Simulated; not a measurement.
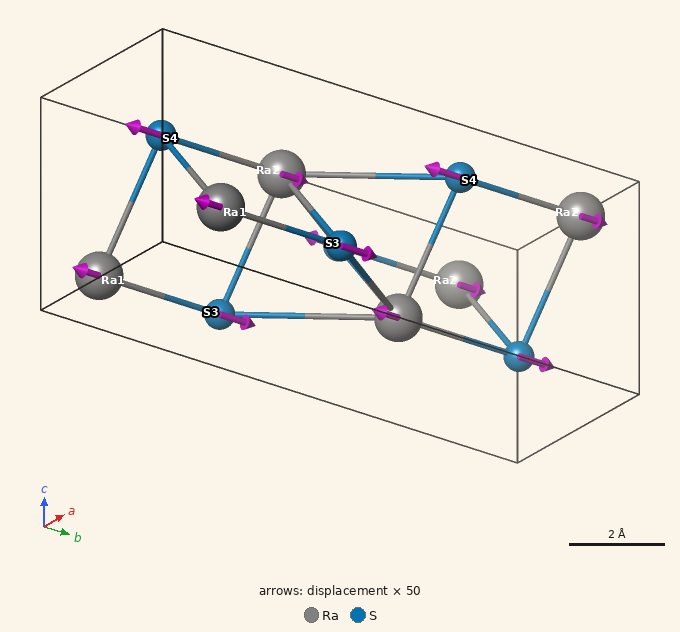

A relaxation of crystalline RaS (built on the CrB type) (coarse preliminary run). The starting structure is drawn; purple arrows show the displacements (the part carried along by the change of the cell is left out), 50 times their true length.

The picture is a ball-and-stick view of the conventional cell (2 times the calculation's cell), seen from a free direction. Lengths and directions refer to the drawn axes.

Case: volume 33.454 Å^3/atom.

Method: DFT PBEsol, scalar-relativistic, plane waves, PAW.

The input:
```yaml
crystal:
  lattice:
    - [2.1347997635, -6.3081381209, 0.0]
    - [2.1347997635, 6.3081381209, 0.0]
    - [0.0, 0.0, 4.968416746]
  atoms:
    - { symbol: Ra, position: [0.8775138664, 0.1224861336, 0.25] }
    - { symbol: Ra, position: [0.1224861336, 0.8775138664, 0.75] }
    - { symbol: S, position: [0.6247051146, 0.3752948854, 0.25] }
    - { symbol: S, position: [0.3752948854, 0.6247051146, 0.75] }
basis:
  ecutwfc: 600
  ecutrho_ratio: 5
kpoints:
  mp_grid: { grid: [4, 4, 4] }
hamiltonian:
  xc: pbesol
scf:
  occupations: { method: gaussian, width: 0.05 }
output:
  forces: true
  stress: true
  eigenvalues: true
relax:
  f_tol: 0.01
  max_steps: 40
  cell: { stress_tol: 0.1, fix: [volume] }
```

Launched with:
```bash
dft run input.yaml --threads 4 --pin off --max-ram 4096MiB --backend cpu --events-out ev --progress --plain --runs-dir out
```

**What did the optimiser do to the structure, and how much energy did it gain?**

The largest moves relative to the cell, 0.019 Å, are those of S3 and S4. S3 goes along +b. Largest moves by element: S 0.019 Å, Ra 0.014 Å. The drawn cell changes at constant volume: a 4.270 → 4.260 Å (−0.2 %), b 12.616 → 12.539 Å (−0.6 %), c 4.968 → 5.010 Å (+0.8 %). Near-neighbour distances that change, for instance: Ra1–S3 3.779 → 3.733 Å, Ra1–S3 (another image) 3.190 → 3.203 Å, Ra1–S4 3.276 → 3.288 Å. The space group stays Cmcm (No. 63). After 3 accepted moves (4 points after the start) the energy has fallen by 0.4 meV per atom. The largest force component goes from 0.028 to 0.0089 eV/Å. Pressure: −1.42 GPa at the start and −1.68 GPa at the end. The SCF was repeated once at an unchanged geometry on a basis and grid sized afresh for the cell, which shifted the energy by less than 0.05 meV per atom at most.

Timing: the PBEsol fixed-volume relaxation behind this (4 atoms in its input) took 41 s of wall time on 4 threads (processor not recorded). The program was a development build.
